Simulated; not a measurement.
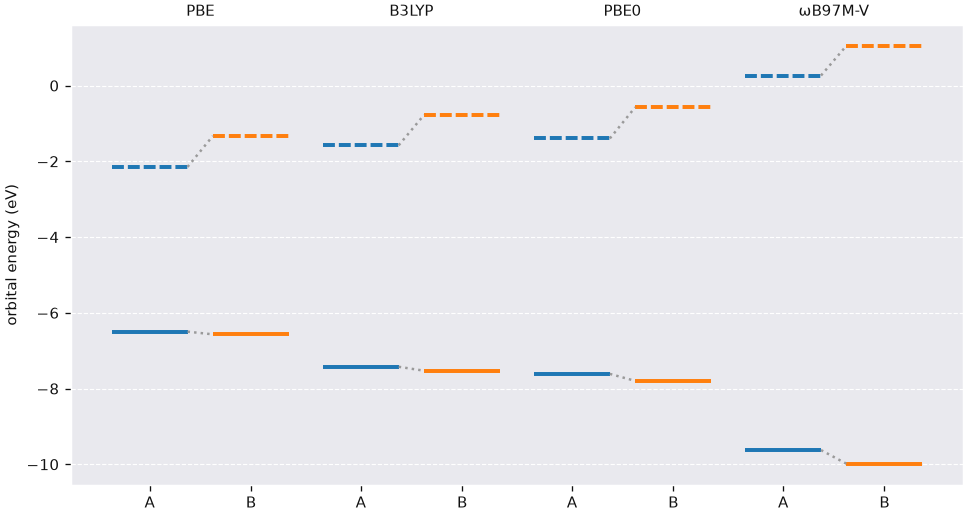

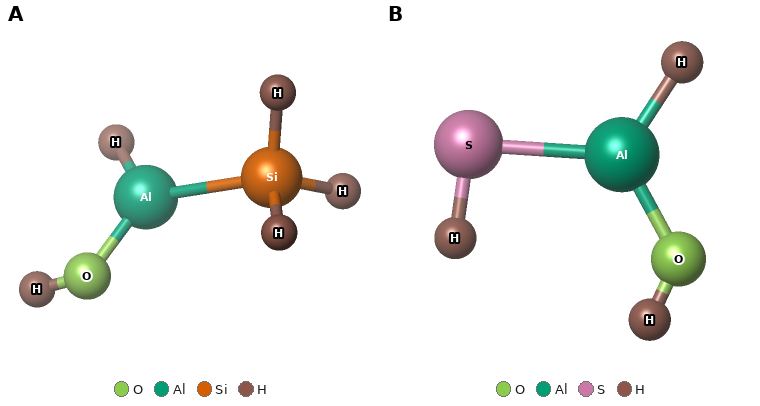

One change: A, AlSiH₅O (SMILES [OH][AlH][SiH3]), becomes B, AlH₃SO (SMILES [OH][AlH][SH]). SiH₃ on Al is replaced by SH. HOMO (solid) and LUMO (dashed) computed in def2-TZVPP at PBE0-D4/def2-TZVP geometries, both minima by their frequencies, gas phase. Empty levels above zero depend strongly on the basis.

What does the change do to HOMO and LUMO?

Answer. PBE: the HOMO falls by 0.07 eV, the LUMO rises by 0.82 eV, and the separation goes from 4.35 to 5.24 eV. B3LYP: the HOMO falls by 0.10 eV, the LUMO rises by 0.80 eV, and the separation goes from 5.85 to 6.75 eV. PBE0: the HOMO falls by 0.18 eV, the LUMO rises by 0.82 eV, and the separation goes from 6.22 to 7.22 eV. ωB97M-V: the HOMO falls by 0.36 eV, the LUMO rises by 0.79 eV, and the separation goes from 9.89 to 11.04 eV.

Do the functionals agree on the effect?

Answer. They agree on the direction for both levels; the HOMO shift lies between −0.36 and −0.07 eV and the LUMO shift between 0.79 and 0.82 eV, while the separations themselves differ by up to 5.8 eV between functionals.
